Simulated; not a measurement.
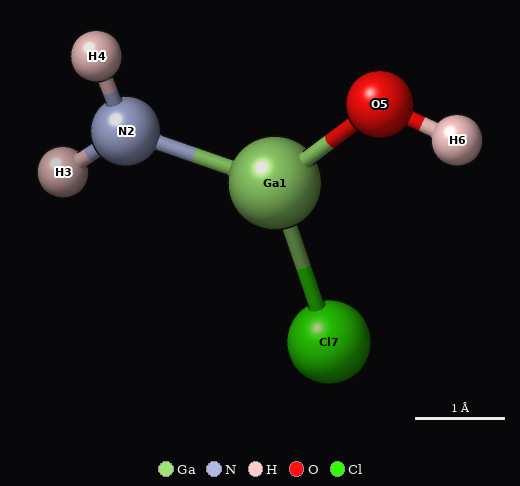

*The starting structure (ball-and-stick view, seen at a tilt; atoms are numbered from 1 in the order of the input). Sticks mark near contacts.*

Bond lengths as drawn: Cl–Ga 2.15 Å, Ga–N 1.79 Å, Ga–O 1.77 Å, H–N 1.01 Å and H–O 0.96 Å.

**Run report: GaNH$_{3}$ClO, molecular dynamics (part 1 of 5)**

System: GaNH$_{3}$ClO.
Method: RKS PBE0/def2-SVP.

It belongs to a series of runs on one base structure; here: dynamics from the start. Figures and captions count atoms from 1; the log counts them from 0 in places.

Input:
```yaml
crystal:
  periodic: [false, false, false]
  atoms:
    - { symbol: Ga, position_ang: [0.07948, -0.174646, 0.156056] }
    - { symbol: "N", position_ang: [-0.044542, 0.033566, 1.929636] }
    - { symbol: H, position_ang: [-0.922377, 0.155179, 2.416] }
    - { symbol: H, position_ang: [0.761082, 0.075517, 2.539637] }
    - { symbol: O, position_ang: [1.66358, -0.354504, -0.621542] }
    - { symbol: H, position_ang: [1.614672, -0.467913, -1.576079] }
    - { symbol: Cl, position_ang: [-1.691596, -0.2191, -1.058608] }
basis:
  gaussian: { orbitals: def2-SVP }
hamiltonian:
  xc: pbe0
md:
  timestep: 1.0
  n_steps: 150
  ensemble: nvt_nose_hoover
  temperature: 2000.0
  initial_velocities: maxwell_boltzmann
  seed: 490302
  nose_hoover: { tau: 100.0, chain_length: 5 }
  temperature_schedule:
    - { n_steps: 37, end_temperature: 2000.0 }
    - { n_steps: 113, end_temperature: 500.0 }
```

Command:
```bash
dft run input.yaml --threads 1 --pin off --max-ram 2048MiB --backend cpu --events-out ev --progress --plain --runs-dir out
```

The program's output:
```
Engine: dft, x86_64-unknown-linux-gnu
Functional definition: PBE0
  parameter a = 0.25
  parameter kappa = 0.804
  parameter beta = 0.06672455060314922
  exchange = (1 - a)*pbe_x(kappa = kappa, mu = beta*pi^2/3) + a*exact_x
  correlation = pbe_c(beta = beta)
964 factors; integrals over basis functions are off by at most 3.3e-4 eV
mean field evaluation 1: about -68451.3089 eV, gradient 7.3e1 eV
mean field evaluation 2: about -68429.9887 eV, gradient 1.2e2 eV
mean field evaluation 4: about -68461.1565 eV, gradient 5.9e0 eV
mean field evaluation 8: about -68461.2435 eV, gradient 2.7e-1 eV
mean field evaluation 16: about -68461.2437 eV, gradient 2.6e-5 eV
mean field -68461.24368771 eV, -2515.9043008256 hartree, gradient 2.6e-5 eV, S^2 0.000000; 0 other end points of the search recorded, 0 dependent functions left out
the calculation of the forces begins
reference -68461.24371370 eV, -2515.9043017810 hartree; 33, 33 occupied and 60, 60 virtual orbitals, 964 factors
md step     0: t =     0.00 fs  T =  2000.0 K (target 2000.0 K)  F+E_penalty+E_count = -68461.24368771 eV  E_kin = 1.292600 eV  conserved = -68459.95108772 eV  (27 SCF iters)
these checks for a lower state are left out or cut short: starts, cluster_reference, orbital_swaps, neighbouring_geometries, increment
964 factors; integrals over basis functions are off by at most 4.7e-4 eV
mean field -68461.07115449 eV, -2515.8979603467 hartree, gradient 1.2e-5 eV, S^2 0.000000; 0 other end points of the search recorded, 0 dependent functions left out
the calculation of the forces begins
reference -68461.07118092 eV, -2515.8979613181 hartree; 33, 33 occupied and 60, 60 virtual orbitals, 964 factors
md step     1: t =     1.00 fs  T =  1777.6 K (target 2000.0 K)  F+E_penalty+E_count = -68461.07115449 eV  E_kin = 1.148859 eV  conserved = -68459.92229907 eV  (30 SCF iters)
[... from here on the SCF iterations and repeated set-up lines of each step are left out, up to the last step ...]
md step     2: t =     2.00 fs  T =  1442.4 K (target 2000.0 K)  F+E_penalty+E_count = -68460.83851712 eV  E_kin = 0.932253 eV  conserved = -68459.90629385 eV  (27 SCF iters)
md step     3: t =     3.00 fs  T =  1363.3 K (target 2000.0 K)  F+E_penalty+E_count = -68460.79064483 eV  E_kin = 0.881110 eV  conserved = -68459.90963565 eV  (27 SCF iters)
md step     4: t =     4.00 fs  T =  1518.8 K (target 2000.0 K)  F+E_penalty+E_count = -68460.89892980 eV  E_kin = 0.981576 eV  conserved = -68459.91758528 eV  (30 SCF iters)
md step     5: t =     5.00 fs  T =  1699.5 K (target 2000.0 K)  F+E_penalty+E_count = -68461.03216680 eV  E_kin = 1.098389 eV  conserved = -68459.93420479 eV  (30 SCF iters)
md step     6: t =     6.00 fs  T =  1563.4 K (target 2000.0 K)  F+E_penalty+E_count = -68460.95485314 eV  E_kin = 1.010448 eV  conserved = -68459.94506633 eV  (30 SCF iters)
md step     7: t =     7.00 fs  T =  1165.7 K (target 2000.0 K)  F+E_penalty+E_count = -68460.64584093 eV  E_kin = 0.753379 eV  conserved = -68459.89335834 eV  (30 SCF iters)
md step     8: t =     8.00 fs  T =  1289.6 K (target 2000.0 K)  F+E_penalty+E_count = -68460.75465571 eV  E_kin = 0.833469 eV  conserved = -68459.92235777 eV  (29 SCF iters)
md step     9: t =     9.00 fs  T =  1559.9 K (target 2000.0 K)  F+E_penalty+E_count = -68460.95600543 eV  E_kin = 1.008163 eV  conserved = -68459.94939758 eV  (30 SCF iters)
md step    10: t =    10.00 fs  T =  1361.9 K (target 2000.0 K)  F+E_penalty+E_count = -68460.79917099 eV  E_kin = 0.880203 eV  conserved = -68459.92096150 eV  (30 SCF iters)
md step    11: t =    11.00 fs  T =  1067.0 K (target 2000.0 K)  F+E_penalty+E_count = -68460.59833477 eV  E_kin = 0.689586 eV  conserved = -68459.91115739 eV  (30 SCF iters)
md step    12: t =    12.00 fs  T =   953.0 K (target 2000.0 K)  F+E_penalty+E_count = -68460.52449156 eV  E_kin = 0.615942 eV  conserved = -68459.91136464 eV  (29 SCF iters)
md step    13: t =    13.00 fs  T =  1047.1 K (target 2000.0 K)  F+E_penalty+E_count = -68460.58672853 eV  E_kin = 0.676715 eV  conserved = -68459.91329856 eV  (30 SCF iters)
md step    14: t =    14.00 fs  T =  1263.0 K (target 2000.0 K)  F+E_penalty+E_count = -68460.74085319 eV  E_kin = 0.816294 eV  conserved = -68459.92845739 eV  (30 SCF iters)
md step    15: t =    15.00 fs  T =  1275.5 K (target 2000.0 K)  F+E_penalty+E_count = -68460.76622929 eV  E_kin = 0.824356 eV  conserved = -68459.94650909 eV  (30 SCF iters)
md step    16: t =    16.00 fs  T =   952.0 K (target 2000.0 K)  F+E_penalty+E_count = -68460.51565377 eV  E_kin = 0.615248 eV  conserved = -68459.90574102 eV  (30 SCF iters)
md step    17: t =    17.00 fs  T =   977.9 K (target 2000.0 K)  F+E_penalty+E_count = -68460.53966904 eV  E_kin = 0.632002 eV  conserved = -68459.91367582 eV  (30 SCF iters)
md step    18: t =    18.00 fs  T =  1261.2 K (target 2000.0 K)  F+E_penalty+E_count = -68460.75316958 eV  E_kin = 0.815138 eV  conserved = -68459.94489531 eV  (28 SCF iters)
md step    19: t =    19.00 fs  T =  1184.6 K (target 2000.0 K)  F+E_penalty+E_count = -68460.68383898 eV  E_kin = 0.765595 eV  conserved = -68459.92610256 eV  (30 SCF iters)
md step    20: t =    20.00 fs  T =   921.8 K (target 2000.0 K)  F+E_penalty+E_count = -68460.50361388 eV  E_kin = 0.595781 eV  conserved = -68459.91660585 eV  (30 SCF iters)
md step    21: t =    21.00 fs  T =   723.7 K (target 2000.0 K)  F+E_penalty+E_count = -68460.36928535 eV  E_kin = 0.467704 eV  conserved = -68459.91112613 eV  (30 SCF iters)
md step    22: t =    22.00 fs  T =   724.2 K (target 2000.0 K)  F+E_penalty+E_count = -68460.36777648 eV  E_kin = 0.468073 eV  conserved = -68459.90998946 eV  (30 SCF iters)
md step    23: t =    23.00 fs  T =   918.9 K (target 2000.0 K)  F+E_penalty+E_count = -68460.50562280 eV  E_kin = 0.593900 eV  conserved = -68459.92292011 eV  (30 SCF iters)
md step    24: t =    24.00 fs  T =  1010.1 K (target 2000.0 K)  F+E_penalty+E_count = -68460.58541935 eV  E_kin = 0.652802 eV  conserved = -68459.94495376 eV  (30 SCF iters)
md step    25: t =    25.00 fs  T =   704.7 K (target 2000.0 K)  F+E_penalty+E_count = -68460.36310050 eV  E_kin = 0.455443 eV  conserved = -68459.92106381 eV  (30 SCF iters)
md step    26: t =    26.00 fs  T =   525.8 K (target 2000.0 K)  F+E_penalty+E_count = -68460.22526034 eV  E_kin = 0.339852 eV  conserved = -68459.89963485 eV  (30 SCF iters)
md step    27: t =    27.00 fs  T =   771.7 K (target 2000.0 K)  F+E_penalty+E_count = -68460.42194286 eV  E_kin = 0.498754 eV  conserved = -68459.93834665 eV  (30 SCF iters)
md step    28: t =    28.00 fs  T =   841.6 K (target 2000.0 K)  F+E_penalty+E_count = -68460.45913644 eV  E_kin = 0.543946 eV  conserved = -68459.93157174 eV  (31 SCF iters)
md step    29: t =    29.00 fs  T =   654.4 K (target 2000.0 K)  F+E_penalty+E_count = -68460.32518225 eV  E_kin = 0.422912 eV  conserved = -68459.91984490 eV  (30 SCF iters)
md step    30: t =    30.00 fs  T =   448.2 K (target 2000.0 K)  F+E_penalty+E_count = -68460.18264062 eV  E_kin = 0.289677 eV  conserved = -68459.91146716 eV  (30 SCF iters)
md step    31: t =    31.00 fs  T =   419.6 K (target 2000.0 K)  F+E_penalty+E_count = -68460.15947545 eV  E_kin = 0.271195 eV  conserved = -68459.90756098 eV  (30 SCF iters)
md step    32: t =    32.00 fs  T =   637.2 K (target 2000.0 K)  F+E_penalty+E_count = -68460.30738235 eV  E_kin = 0.411837 eV  conserved = -68459.91583168 eV  (31 SCF iters)
md step    33: t =    33.00 fs  T =   891.5 K (target 2000.0 K)  F+E_penalty+E_count = -68460.49203996 eV  E_kin = 0.576160 eV  conserved = -68459.93769269 eV  (31 SCF iters)
md step    34: t =    34.00 fs  T =   789.5 K (target 2000.0 K)  F+E_penalty+E_count = -68460.42420153 eV  E_kin = 0.510229 eV  conserved = -68459.93752640 eV  (31 SCF iters)
md step    35: t =    35.00 fs  T =   512.8 K (target 2000.0 K)  F+E_penalty+E_count = -68460.20122490 eV  E_kin = 0.331412 eV  conserved = -68459.89476961 eV  (32 SCF iters)
md step    36: t =    36.00 fs  T =   677.1 K (target 2000.0 K)  F+E_penalty+E_count = -68460.33692903 eV  E_kin = 0.437602 eV  conserved = -68459.92563010 eV  (31 SCF iters)
md step    37: t =    37.00 fs  T =   901.4 K (target 2000.0 K)  F+E_penalty+E_count = -68460.49205369 eV  E_kin = 0.582574 eV  conserved = -68459.93764119 eV  (28 SCF iters)
md step    38: t =    38.00 fs  T =   803.9 K (target 1993.4 K)  F+E_penalty+E_count = -68460.41385743 eV  E_kin = 0.519547 eV  conserved = -68459.92454670 eV  (31 SCF iters)
md step    39: t =    39.00 fs  T =   572.1 K (target 1980.1 K)  F+E_penalty+E_count = -68460.25208003 eV  E_kin = 0.369766 eV  conserved = -68459.91428168 eV  (30 SCF iters)
md step    40: t =    40.00 fs  T =   448.3 K (target 1966.8 K)  F+E_penalty+E_count = -68460.16420660 eV  E_kin = 0.289746 eV  conserved = -68459.90776369 eV  (30 SCF iters)
md step    41: t =    41.00 fs  T =   567.6 K (target 1953.5 K)  F+E_penalty+E_count = -68460.24348754 eV  E_kin = 0.366859 eV  conserved = -68459.91131862 eV  (30 SCF iters)
md step    42: t =    42.00 fs  T =   831.0 K (target 1940.3 K)  F+E_penalty+E_count = -68460.42752751 eV  E_kin = 0.537050 eV  conserved = -68459.92714811 eV  (31 SCF iters)
md step    43: t =    43.00 fs  T =   906.7 K (target 1927.0 K)  F+E_penalty+E_count = -68460.48614057 eV  E_kin = 0.585997 eV  conserved = -68459.93934635 eV  (31 SCF iters)
md step    44: t =    44.00 fs  T =   673.3 K (target 1913.7 K)  F+E_penalty+E_count = -68460.30576788 eV  E_kin = 0.435148 eV  conserved = -68459.91218711 eV  (31 SCF iters)
md step    45: t =    45.00 fs  T =   641.5 K (target 1900.4 K)  F+E_penalty+E_count = -68460.27819104 eV  E_kin = 0.414582 eV  conserved = -68459.90720637 eV  (31 SCF iters)
md step    46: t =    46.00 fs  T =   905.2 K (target 1887.2 K)  F+E_penalty+E_count = -68460.47366333 eV  E_kin = 0.585028 eV  conserved = -68459.93469726 eV  (31 SCF iters)
md step    47: t =    47.00 fs  T =   995.0 K (target 1873.9 K)  F+E_penalty+E_count = -68460.52210737 eV  E_kin = 0.643075 eV  conserved = -68459.92819585 eV  (31 SCF iters)
md step    48: t =    48.00 fs  T =   889.9 K (target 1860.6 K)  F+E_penalty+E_count = -68460.44210382 eV  E_kin = 0.575142 eV  conserved = -68459.91927109 eV  (31 SCF iters)
md step    49: t =    49.00 fs  T =   781.9 K (target 1847.3 K)  F+E_penalty+E_count = -68460.36128445 eV  E_kin = 0.505331 eV  conserved = -68459.91111939 eV  (31 SCF iters)
md step    50: t =    50.00 fs  T =   839.6 K (target 1834.1 K)  F+E_penalty+E_count = -68460.39447093 eV  E_kin = 0.542621 eV  conserved = -68459.90985881 eV  (31 SCF iters)
md step    51: t =    51.00 fs  T =  1083.7 K (target 1820.8 K)  F+E_penalty+E_count = -68460.55602319 eV  E_kin = 0.700386 eV  conserved = -68459.91709652 eV  (30 SCF iters)
md step    52: t =    52.00 fs  T =  1335.3 K (target 1807.5 K)  F+E_penalty+E_count = -68460.72867153 eV  E_kin = 0.863025 eV  conserved = -68459.93152594 eV  (31 SCF iters)
md step    53: t =    53.00 fs  T =  1315.4 K (target 1794.2 K)  F+E_penalty+E_count = -68460.71351657 eV  E_kin = 0.850161 eV  conserved = -68459.93414325 eV  (31 SCF iters)
md step    54: t =    54.00 fs  T =  1119.9 K (target 1781.0 K)  F+E_penalty+E_count = -68460.55408254 eV  E_kin = 0.723816 eV  conserved = -68459.90562264 eV  (31 SCF iters)
md step    55: t =    55.00 fs  T =  1170.2 K (target 1767.7 K)  F+E_penalty+E_count = -68460.60056569 eV  E_kin = 0.756279 eV  conserved = -68459.92400986 eV  (31 SCF iters)
md step    56: t =    56.00 fs  T =  1270.0 K (target 1754.4 K)  F+E_penalty+E_count = -68460.66610249 eV  E_kin = 0.820794 eV  conserved = -68459.92975413 eV  (28 SCF iters)
md step    57: t =    57.00 fs  T =  1179.0 K (target 1741.2 K)  F+E_penalty+E_count = -68460.59838469 eV  E_kin = 0.761989 eV  conserved = -68459.92564466 eV  (31 SCF iters)
md step    58: t =    58.00 fs  T =   953.6 K (target 1727.9 K)  F+E_penalty+E_count = -68460.43904153 eV  E_kin = 0.616324 eV  conserved = -68459.91620963 eV  (31 SCF iters)
md step    59: t =    59.00 fs  T =   775.6 K (target 1714.6 K)  F+E_penalty+E_count = -68460.31415939 eV  E_kin = 0.501254 eV  conserved = -68459.90990009 eV  (31 SCF iters)
md step    60: t =    60.00 fs  T =   781.9 K (target 1701.3 K)  F+E_penalty+E_count = -68460.31617721 eV  E_kin = 0.505328 eV  conserved = -68459.91106561 eV  (30 SCF iters)
md step    61: t =    61.00 fs  T =   934.3 K (target 1688.1 K)  F+E_penalty+E_count = -68460.42285299 eV  E_kin = 0.603854 eV  conserved = -68459.92283892 eV  (31 SCF iters)
md step    62: t =    62.00 fs  T =   983.4 K (target 1674.8 K)  F+E_penalty+E_count = -68460.46280306 eV  E_kin = 0.635597 eV  conserved = -68459.93516484 eV  (31 SCF iters)
md step    63: t =    63.00 fs  T =   830.2 K (target 1661.5 K)  F+E_penalty+E_count = -68460.33560284 eV  E_kin = 0.536569 eV  conserved = -68459.91095118 eV  (31 SCF iters)
md step    64: t =    64.00 fs  T =   840.9 K (target 1648.2 K)  F+E_penalty+E_count = -68460.34497953 eV  E_kin = 0.543465 eV  conserved = -68459.91714528 eV  (31 SCF iters)
md step    65: t =    65.00 fs  T =  1018.9 K (target 1635.0 K)  F+E_penalty+E_count = -68460.46151704 eV  E_kin = 0.658510 eV  conserved = -68459.92284349 eV  (31 SCF iters)
md step    66: t =    66.00 fs  T =  1140.5 K (target 1621.7 K)  F+E_penalty+E_count = -68460.53935950 eV  E_kin = 0.737135 eV  conserved = -68459.92701426 eV  (31 SCF iters)
md step    67: t =    67.00 fs  T =  1111.2 K (target 1608.4 K)  F+E_penalty+E_count = -68460.50771821 eV  E_kin = 0.718188 eV  conserved = -68459.91954575 eV  (30 SCF iters)
md step    68: t =    68.00 fs  T =  1045.1 K (target 1595.1 K)  F+E_penalty+E_count = -68460.45069452 eV  E_kin = 0.675466 eV  conserved = -68459.91030870 eV  (30 SCF iters)
md step    69: t =    69.00 fs  T =  1128.6 K (target 1581.9 K)  F+E_penalty+E_count = -68460.49779175 eV  E_kin = 0.729396 eV  conserved = -68459.90864517 eV  (30 SCF iters)
md step    70: t =    70.00 fs  T =  1379.1 K (target 1568.6 K)  F+E_penalty+E_count = -68460.66492873 eV  E_kin = 0.891304 eV  conserved = -68459.91990136 eV  (29 SCF iters)
md step    71: t =    71.00 fs  T =  1546.3 K (target 1555.3 K)  F+E_penalty+E_count = -68460.78128704 eV  E_kin = 0.999346 eV  conserved = -68459.93529192 eV  (31 SCF iters)
md step    72: t =    72.00 fs  T =  1448.2 K (target 1542.0 K)  F+E_penalty+E_count = -68460.69241641 eV  E_kin = 0.935976 eV  conserved = -68459.91706063 eV  (31 SCF iters)
md step    73: t =    73.00 fs  T =  1359.2 K (target 1528.8 K)  F+E_penalty+E_count = -68460.63035612 eV  E_kin = 0.878460 eV  conserved = -68459.91936232 eV  (31 SCF iters)
md step    74: t =    74.00 fs  T =  1388.1 K (target 1515.5 K)  F+E_penalty+E_count = -68460.63720227 eV  E_kin = 0.897144 eV  conserved = -68459.91426003 eV  (30 SCF iters)
md step    75: t =    75.00 fs  T =  1491.8 K (target 1502.2 K)  F+E_penalty+E_count = -68460.70951092 eV  E_kin = 0.964167 eV  conserved = -68459.92663906 eV  (28 SCF iters)
md step    76: t =    76.00 fs  T =  1454.7 K (target 1488.9 K)  F+E_penalty+E_count = -68460.67821596 eV  E_kin = 0.940147 eV  conserved = -68459.92664412 eV  (30 SCF iters)
md step    77: t =    77.00 fs  T =  1226.0 K (target 1475.7 K)  F+E_penalty+E_count = -68460.50914669 eV  E_kin = 0.792384 eV  conserved = -68459.91198392 eV  (30 SCF iters)
md step    78: t =    78.00 fs  T =  1085.2 K (target 1462.4 K)  F+E_penalty+E_count = -68460.40221693 eV  E_kin = 0.701337 eV  conserved = -68459.90186859 eV  (29 SCF iters)
md step    79: t =    79.00 fs  T =  1211.8 K (target 1449.1 K)  F+E_penalty+E_count = -68460.49156750 eV  E_kin = 0.783182 eV  conserved = -68459.91515506 eV  (30 SCF iters)
md step    80: t =    80.00 fs  T =  1357.8 K (target 1435.8 K)  F+E_penalty+E_count = -68460.59598004 eV  E_kin = 0.877567 eV  conserved = -68459.93169006 eV  (30 SCF iters)
md step    81: t =    81.00 fs  T =  1272.5 K (target 1422.6 K)  F+E_penalty+E_count = -68460.52102819 eV  E_kin = 0.822438 eV  conserved = -68459.91855478 eV  (30 SCF iters)
md step    82: t =    82.00 fs  T =  1131.4 K (target 1409.3 K)  F+E_penalty+E_count = -68460.42528880 eV  E_kin = 0.731213 eV  conserved = -68459.92018120 eV  (30 SCF iters)
md step    83: t =    83.00 fs  T =  1089.1 K (target 1396.0 K)  F+E_penalty+E_count = -68460.37603308 eV  E_kin = 0.703858 eV  conserved = -68459.90398992 eV  (30 SCF iters)
md step    84: t =    84.00 fs  T =  1267.9 K (target 1382.7 K)  F+E_penalty+E_count = -68460.50898032 eV  E_kin = 0.819464 eV  conserved = -68459.92743230 eV  (30 SCF iters)
md step    85: t =    85.00 fs  T =  1300.0 K (target 1369.5 K)  F+E_penalty+E_count = -68460.52822774 eV  E_kin = 0.840207 eV  conserved = -68459.93261144 eV  (30 SCF iters)
md step    86: t =    86.00 fs  T =  1031.3 K (target 1356.2 K)  F+E_penalty+E_count = -68460.32223884 eV  E_kin = 0.666538 eV  conserved = -68459.90637134 eV  (30 SCF iters)
md step    87: t =    87.00 fs  T =   902.8 K (target 1342.9 K)  F+E_penalty+E_count = -68460.22794994 eV  E_kin = 0.583467 eV  conserved = -68459.90023259 eV  (30 SCF iters)
md step    88: t =    88.00 fs  T =  1063.9 K (target 1329.6 K)  F+E_penalty+E_count = -68460.34191189 eV  E_kin = 0.687591 eV  conserved = -68459.91527867 eV  (30 SCF iters)
md step    89: t =    89.00 fs  T =  1243.7 K (target 1316.4 K)  F+E_penalty+E_count = -68460.45937107 eV  E_kin = 0.803780 eV  conserved = -68459.92269660 eV  (30 SCF iters)
md step    90: t =    90.00 fs  T =  1297.0 K (target 1303.1 K)  F+E_penalty+E_count = -68460.48086345 eV  E_kin = 0.838250 eV  conserved = -68459.91650419 eV  (30 SCF iters)
md step    91: t =    91.00 fs  T =  1293.0 K (target 1289.8 K)  F+E_penalty+E_count = -68460.48018548 eV  E_kin = 0.835689 eV  conserved = -68459.92531194 eV  (30 SCF iters)
md step    92: t =    92.00 fs  T =  1248.1 K (target 1276.5 K)  F+E_penalty+E_count = -68460.42391735 eV  E_kin = 0.806665 eV  conserved = -68459.90486595 eV  (30 SCF iters)
md step    93: t =    93.00 fs  T =  1425.3 K (target 1263.3 K)  F+E_penalty+E_count = -68460.54542750 eV  E_kin = 0.921174 eV  conserved = -68459.91902116 eV  (30 SCF iters)
md step    94: t =    94.00 fs  T =  1609.5 K (target 1250.0 K)  F+E_penalty+E_count = -68460.66849152 eV  E_kin = 1.040194 eV  conserved = -68459.93116333 eV  (29 SCF iters)
```

Run time: the PBE0/def2-SVP dynamics run behind this (7 atoms in its input) took 12 min of wall time on one thread of Intel Xeon Platinum 8259CL (Skylake/Cascade Lake), with a peak memory of 0.22 GiB. The host was shared, and the program was a development build.
